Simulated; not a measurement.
# CaFI: the cell at several levels of theory

How does the equilibrium cell of a free-standing Janus 2H monolayer of CaFI depend on the functional? It is relaxed with PBE, r2SCAN, PBEsol, LDA and HSE06. This is a trial cell built on a prototype, not taken from a measured structure, and it needn't be the compound's ground state.

Program: an electronic-structure code. PAW datasets, plane waves, zero pressure. These are computed values for a spin-unpolarised cell that may be hypothetical; none is a measurement.

## (1) Starting point

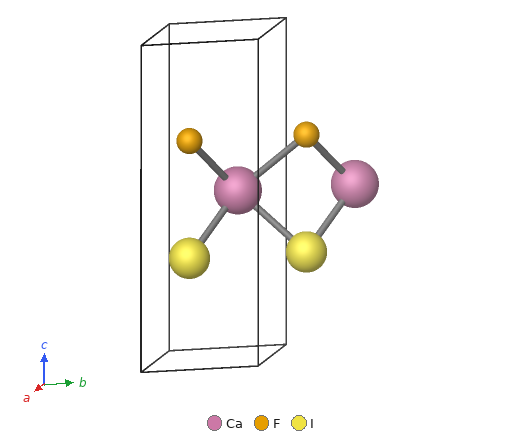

View slightly off an axis; calcium pink, fluorine amber, iodine yellow. 1×2×1 cells are drawn. The vacuum above and below the sheet is cut short.

The structure in full:

```
Ca F I
1.0
     3.43965    0.00000    0.00000
    -1.71982    2.97882    0.00000
     0.00000    0.00000   18.00000
Ca F I
1 1 1
Direct
  0.33333 0.66667 0.50000
  0.66667 0.33333 0.59329
  0.66667 0.33333 0.40671
```
The sheet repeats along a and b alone.

## (2) Relaxing with PBE

Input file input.yaml:

```yaml
crystal:
  lattice:
    - [3.43964768, 0.0, 0.0]
    - [-1.71982384, 2.9788222709, 0.0]
    - [0.0, 0.0, 18.0]
  atoms:
    - { symbol: Ca, position: [0.3333333333, 0.6666666667, 0.5] }
    - { symbol: F, position: [0.6666666667, 0.3333333333, 0.5932887822] }
    - { symbol: I, position: [0.6666666667, 0.3333333333, 0.4067112178] }
  periodic: [true, true, false]
kpoints:
  mp_grid: { grid: [12, 12, 1] }
hamiltonian:
  xc: pbe
scf:
  occupations: { method: fermi_dirac, width: 0.02 }
relax:
  f_tol: 0.005
  cell: {}
output:
  write_density: true
  write_potential: true
  elf: true
  volumetric_format: npy
```

Started as:

```
> dft run input.yaml --threads 4 --pin off --max-ram 5529MiB --backend cpu --events-out ev --progress --plain --runs-dir out
```

The program printed, shortened:

```text
Warning: crystal.periodic: the lattice vector that does not repeat stood 0.000° off the slab's normal, 18.000 Å along it as the deck builds it. The run solves the slab on a vector along the normal, 30.517 Å long, with every atom where it was (on the deck's vector they left 14.64 Å outside [...]
Warning: RAYON_NUM_THREADS=4 ignored (pool sized by the plan → 4); use --threads N
[...]
Pseudopotentials: kind: paw
Pseudopotential: Ca, paw, valence charge 10, recommended cutoff 420 eV (normal), Ca.paw
Pseudopotential: F, paw, valence charge 7, recommended cutoff 420 eV (normal), F.paw
Pseudopotential: I, paw, valence charge 17, recommended cutoff 420 eV (normal), I.paw
Functional definition: PBE
[...]
Crystal: 3 atoms, lattice volume = 312.678 Å³
Basis set: ecut = 420 eV, 6065 PW (Γ), exchange–correlation on 48×48×432 points (8 copies of the dense FFT grid, shifted against one another)
Bands: 21, of which v1, the nominal top of the filled ones, is band 17 counted from 1 (16 counted from 0)
[...]
WARN: The output density's exchange-correlation potential varies sharply where the density is thin. Do not read a vacuum level from v_tot or v_xc, or from such a field of the output density. On a cell that repeats whose density bears no net charge and no dipole along the vacuum's axis use [...]
  atom   3  I      0.00000000    -0.00000000    -0.00026616
[...]
--- 2D stress c σ (N/m, compression-positive) ---
        0.001530       0.000000      -0.000000
        0.000000       0.001530       0.000000
       -0.000000       0.000000       0.000000
  P = ½ c Tr σ = 0.0015 N/m
--- Band table (eV; the first three rows and the last of 19) ---
[... band rows left out ...]
[...]
  ° read free of the cell's end (the report's vacuum.weakly_bound_levels)
--- Relaxed structure (12 steps of the walk, 12 accepted, 3 SCFs on fresh bases) ---
  F+E_penalty+E_count = -10142.59551347 eV   max|allowed force component| = 4.727e-4 eV/Å   (the final SCF, on the basis selected at the relaxed cell)
  cell:  # Å, volume = 401.9204 Å³
    - [3.8997363239270784, 1.1836093064234547e-67, 1.0077084338510794e-83]
    - [-1.9498681619635392, 3.3772707245817903, -2.4705131776505375e-83]
    - [8.94045898142171e-83, -2.0147601168211577e-82, 30.5167923184]
  atoms:
    - { symbol: Ca, position: [0.33333333333333337, 0.6666666666666667, 0.307610641647348] }
    - { symbol: F, position: [0.6666666666666667, 0.33333333333333337, 0.3397238968476827] }
    - { symbol: I, position: [0.6666666666666667, 0.33333333333333337, 0.23742424343371216] }
```

Run time: 62 s. Hardware: 4 threads of Arm Neoverse V1, shared host; peak memory 0.71 GiB.

Step by step:

```tsv
step	energy change (meV/atom)	largest force (eV/Å)	area (Å²/atom)
1	0.0	8.8249	3.415
2	-656.7	3.8693	3.459
3	-928.6	0.7900	3.635
4	-1041.4	0.5491	3.986
5	-1064.7	0.1801	4.192
6	-1065.7	0.0402	4.221
7	-1065.7	0.0178	4.220
8	-1065.7	0.0009	4.219
9	-1093.6	0.0095	4.219
10	-1097.9	0.0110	4.316
11	-1098.4	0.0033	4.381
12	-1099.7	0.0037	4.381
13	-1099.7	0.0096	4.390
14	-1099.7	0.0005	4.390
15	-1099.7	0.0005	4.390
```

The table lists every geometry solved, with passes on a fresh basis, whose energies don't compare exactly with the rows above.

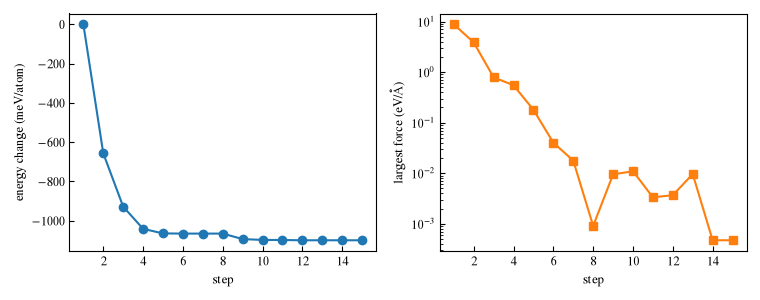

Energy and largest force along the relaxation.

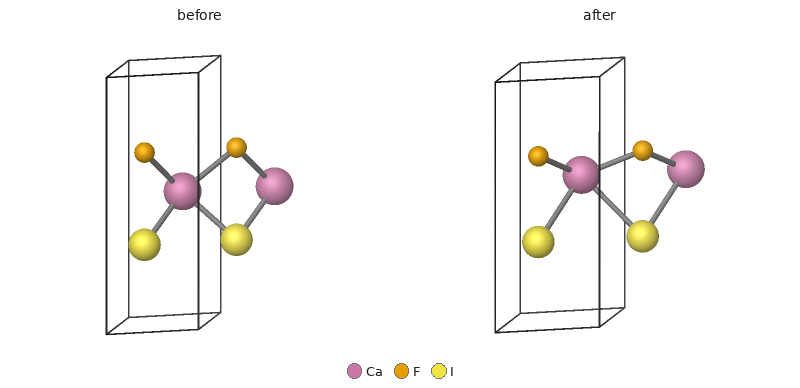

Start and end of the relaxation side by side.

|  | before | after | change |
| --- | --- | --- | --- |
| a (Å) | 3.440 | 3.900 | +13.38 % |
| area (Å²/atom) | 3.415 | 4.390 | +28.54 % |
| shortest distance (Å) | 2.601 | 2.456 | -5.58 % |
| thickness (Å) | 3.358 | 3.122 | -0.237 Å |

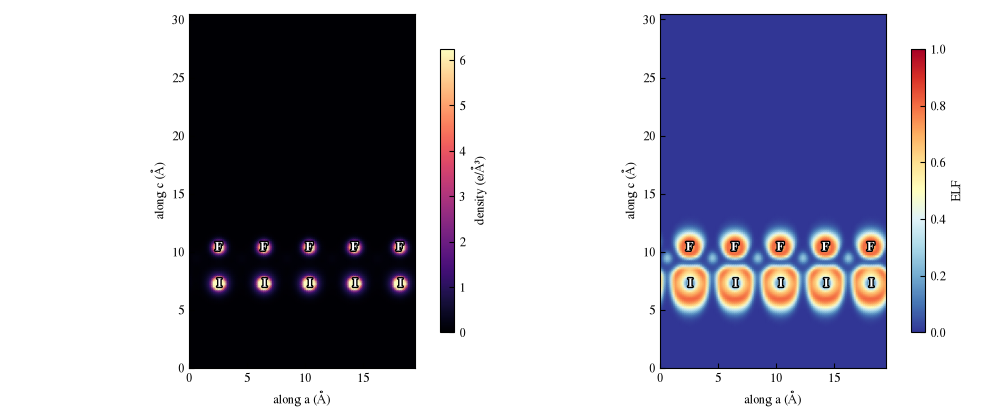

Density (left) and ELF (right) in a lattice plane of the grid's cell (edges 3.90 and 30.52 Å, at 0.333 of the third edge), which holds F and I. Only atoms in the plane are labelled; the density scale stops at 6.25 e/Å³. Both are smooth fields of the valence electrons: close to the nuclei they are not physical.

Outside the cores ELF peaks at 0.83 in the shell around F, 0.6 Å from F; 0.81 beside I, off the lines to its neighbours, 1.4 Å from I; 0.79 on the I–Ca line, 1.3 Å from I.

## (3) Relaxation with r2SCAN

The cell of step 2 is the starting point.

Input file input.yaml:

```yaml
crystal:
  lattice:
    - [3.8997363239, 0.0, 0.0]
    - [-1.949868162, 3.3772707246, 0.0]
    - [0.0, 0.0, 30.5167923184]
  atoms:
    - { symbol: Ca, position: [0.3333333333, 0.6666666667, 0.3076106416] }
    - { symbol: F, position: [0.6666666667, 0.3333333333, 0.3397238968] }
    - { symbol: I, position: [0.6666666667, 0.3333333333, 0.2374242434] }
  periodic: [true, true, false]
kpoints:
  mp_grid: { grid: [12, 12, 1] }
hamiltonian:
  xc: r2scan
scf:
  occupations: { method: fermi_dirac, width: 0.02 }
relax:
  f_tol: 0.005
  cell: {}
output:
  write_density: true
  write_potential: true
  elf: true
  volumetric_format: npy
```

Started as:

```
> dft run input.yaml --threads 4 --pin off --max-ram 5529MiB --backend cpu --events-out ev --progress --plain --runs-dir out
```

The program printed, shortened:

```text
Warning: RAYON_NUM_THREADS=4 ignored (pool sized by the plan → 4); use --threads N
[...]
[... 1 set-up line as earlier in the session ...]
Pseudopotential: Ca, paw, valence charge 10, recommended cutoff 500 eV (meta_gga), Ca.paw
Pseudopotential: F, paw, valence charge 7, recommended cutoff 500 eV (meta_gga), F.paw
Pseudopotential: I, paw, valence charge 17, recommended cutoff 500 eV (meta_gga), I.paw
Functional definition: r2SCAN
[...]
Crystal: 3 atoms, lattice volume = 401.920 Å³
[...]
WARN: The output density's exchange-correlation potential varies sharply where the density is thin. Do not read a vacuum level from v_tot or v_xc, or from such a field of the output density. On a cell that repeats whose density bears no net charge and no dipole along the vacuum's axis use [...]
  F+E_penalty+E_count = -10164.35990163 eV   max|allowed force component| = 3.327e-3 eV/Å   (the final SCF, on the basis selected at the relaxed cell)
  cell:  # Å, volume = 398.5350 Å³
    - [3.8832778374251093, 2.87455962323009e-11, 5.861400241771155e-134]
    - [-1.9416389187374492, 3.363017257148869, 1.9907214637692343e-133]
    - [4.5867494366184805e-133, 2.063618698382063e-132, 30.5167923184]
  atoms:
    - { symbol: Ca, position: [0.3333333333333333, 0.6666666666666667, 0.30762181728326077] }
    - { symbol: F, position: [0.6666666666666667, 0.33333333333333337, 0.3394373543135307] }
    - { symbol: I, position: [0.6666666666666667, 0.33333333333333337, 0.23769961020320837] }
```

Run time: 54 s. Hardware: 4 threads of Arm Neoverse V1, shared host; peak memory 1.4 GiB.

The path of the relaxation:

```tsv
step	energy change (meV/atom)	largest force (eV/Å)	area (Å²/atom)
1	0.0	0.0876	4.390
2	-0.2	0.0928	4.374
3	-0.7	0.0104	4.363
4	-0.7	0.0034	4.353
5	-0.6	0.0033	4.353
```

The table lists every geometry solved, with passes on a fresh basis, whose energies don't compare exactly with the rows above.

|  | before | after | change |
| --- | --- | --- | --- |
| a (Å) | 3.900 | 3.883 | -0.42 % |
| area (Å²/atom) | 4.390 | 4.353 | -0.84 % |
| shortest distance (Å) | 2.456 | 2.443 | -0.50 % |
| thickness (Å) | 3.122 | 3.105 | -0.017 Å |

[end of part 1 of 3]
